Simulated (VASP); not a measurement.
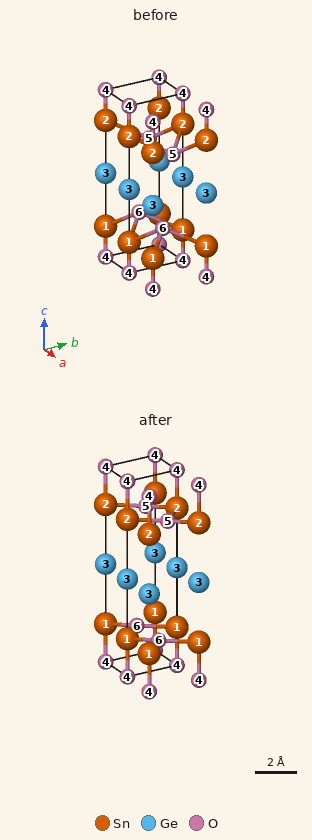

The structure of solid Sn2GeO3 (a generated structure, set up in P-3m1) before (top) and after (bottom) a relaxation, at one scale.

The picture is a ball-and-stick view of the cell of the calculation, repeated 2 × 1 × 1 with one cell outlined, seen slightly off an axis.

The run lets cell and atoms move.

Level of theory: Kohn-Sham DFT of a periodic cell, PBE, VASP PAW PBE potentials, recommended (VASP).

Input
```
PREC = Normal ; ENCUT = 520
EDIFF = 1E-4 ; ISMEAR = 0
SIGMA = 0.15 ; LREAL = False
LASPH = True ; NELM = 60
ALGO = Fast ; ISIF = 3
LWAVE = False ; LCHARG = False
GGA = PE ; IBRION = 2
NSW = 24 ; EDIFFG = -0.08
KPAR = 2
```

Command:
```bash
cat potpaw_PBE.64/Sn_d/POTCAR potpaw_PBE.64/Ge_d/POTCAR potpaw_PBE.64/O/POTCAR > POTCAR
mpirun -np 2 vasp_std > vasp.out
```

### What changed between the two?

The relaxation stopped without meeting its thresholds, so the last structure isn't shown to be converged. The energy falls by 1557 meV per atom in 23 geometry steps. Largest force component: 24 eV/Å at the start, 0.59 eV/Å at the end. The pressure goes from 32.00 to 1.38 GPa. The largest moves relative to the cell, 0.90 Å, are those of O5 and O6. O6 goes along −c. Largest moves by element: O 0.90 Å, Sn 0.11 Å. Ge stays in place. The drawn cell changes as follows: a = b 3.937 → 3.640 Å (−7.5 %), c 8.508 → 9.946 Å (+16.9 %); the volume changes by −0.1 %. Near-neighbour distances that change, for instance: Sn1–O6 2.505 → 2.113 Å, Sn1–O4 1.560 → 1.934 Å. Bond angles that change, for instance: O4–Sn1–O6 114.8° → 96.0°, Sn1–O6–Sn1 103.6° → 118.9°, O6–Sn1–O6 103.6° → 118.9°. The space group stays P-3m1 (No. 164). At step 1 the optimiser overshot: the energy rose above the start, and later steps came back.

Limits of the set-up: without a dispersion correction the spacing of layers or molecules that only dispersion holds together is unreliable.

Run time: the PBE cell relaxation behind this (6 atoms in its input) lasted 5.6 min of wall time on 2 MPI ranks of Intel Xeon Platinum 8488C (Sapphire Rapids). The host was shared, so the time is rough.
